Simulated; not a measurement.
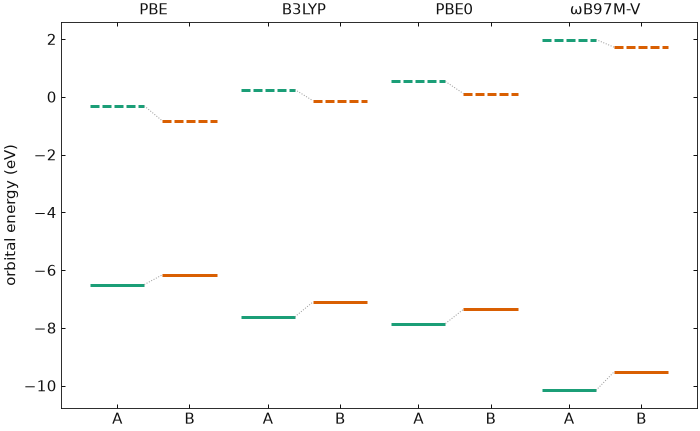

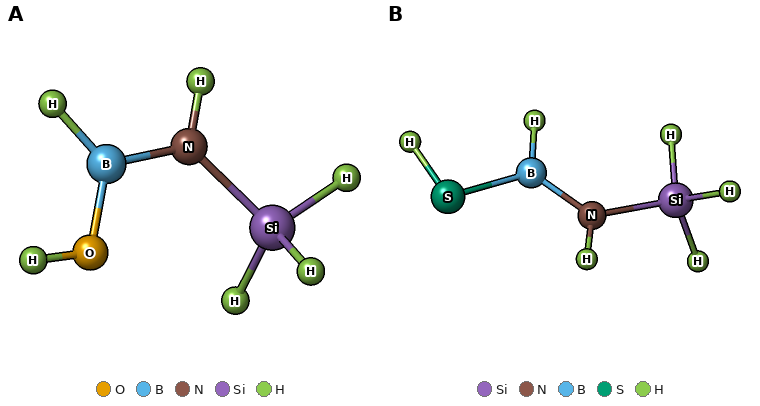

One change: A, BSiNH₆O (SMILES OBN[SiH3]), becomes B, BSiNH₆S (SMILES [SiH3]NBS). OH on B is replaced by SH. HOMO (solid) and LUMO (dashed) computed in def2-TZVPP at PBE0-D4/def2-TZVP geometries, both minima by their frequencies, gas phase. Empty levels above zero depend strongly on the basis.

### What does the change do to HOMO and LUMO?

PBE: the HOMO rises by 0.34 eV, the LUMO falls by 0.52 eV, and the separation goes from 6.19 to 5.33 eV. B3LYP: the HOMO rises by 0.51 eV, the LUMO falls by 0.39 eV, and the separation goes from 7.87 to 6.97 eV. PBE0: the HOMO rises by 0.49 eV, the LUMO falls by 0.42 eV, and the separation goes from 8.39 to 7.47 eV. ωB97M-V: the HOMO rises by 0.64 eV, the LUMO falls by 0.26 eV, and the separation goes from 12.15 to 11.25 eV.

### Do the functionals agree on the effect?

They agree on the direction for both levels; the HOMO shift lies between 0.34 and 0.64 eV and the LUMO shift between −0.52 and −0.26 eV, while the separations themselves differ by up to 6.0 eV between functionals.

Known limits of this run: one conformer of each flexible molecule.
